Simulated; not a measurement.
## Abstraction of Cl: MgCl2 + C2H9Si2 → MgCl + C2H9ClSi2

Gas-phase species: MgCl2 `[Cl][Mg][Cl]`, singlet; C2H9Si2 `C[SiH][SiH2]C`, doublet; MgCl, doublet; C2H9ClSi2 `C[SiH2][SiH](C)Cl`, singlet. A radical takes Cl: the energy is the difference in strength between the Mg–Cl bond broken and the Si–Cl bond made.

Shapes, held fixed at every level: PBE0-D4/def2-TZVP. Flexible molecules stand in one conformer, not always the lowest. Programs: an electronic-structure code. Electronic energies: no zero-point or thermal term.

```csv
level,kind,ΔE (kJ/mol),less CCSD(T)/def2-TZVPP
MP2/def2-TZVPP,perturbation theory,-12.2,-9.8
HF/def2-TZVPP,Hartree–Fock,+1.1,+3.5
PBE-D4/def2-TZVPP,GGA,-5.7,-3.3
r2SCAN-D4/def2-TZVPP,meta-GGA,+3.9,+6.3
B3LYP-D4/def2-TZVPP,global hybrid,-2.4,0.0
wB97X-V/def2-TZVPP,range-separated hybrid,-3.1,-0.7
B2PLYP/def2-TZVPP,double hybrid,+0.9,+3.3
CCSD(T)/def2-TZVPP,coupled cluster or CI,-2.4,0.0
```

The highest level, CCSD(T)/def2-TZVPP, gives ΔE = -2.4 kJ/mol; the levels span -12.2 to +3.9. That is about zero within the method's error. They disagree on the sign: 3 of 8 are positive. The column of differences is taken from that level and isn't an error. No measured value is set beside it here. Open shells run unrestricted. Outer-core shells of Mg are correlated, in sets that cover them unevenly. Sets without diffuse functions underbind ionic bonds of s-block metals.

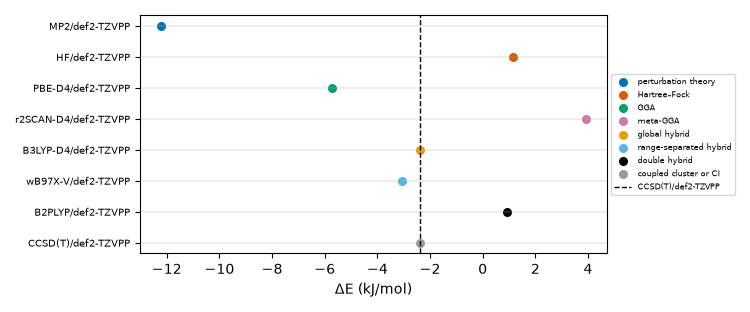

The values of the table, level by level.

Cost: 27 timed runs behind this (inputs of 2 to 14 atoms) needed 0.55 s to 2.8 min of wall time each (median 2.1 s), on 2 threads of AMD EPYC 7R13 (where recorded), plus one NVIDIA H100 GPU for 13 of the runs. Some hosts and some GPUs were shared, so the times are rough. The program was a development build.
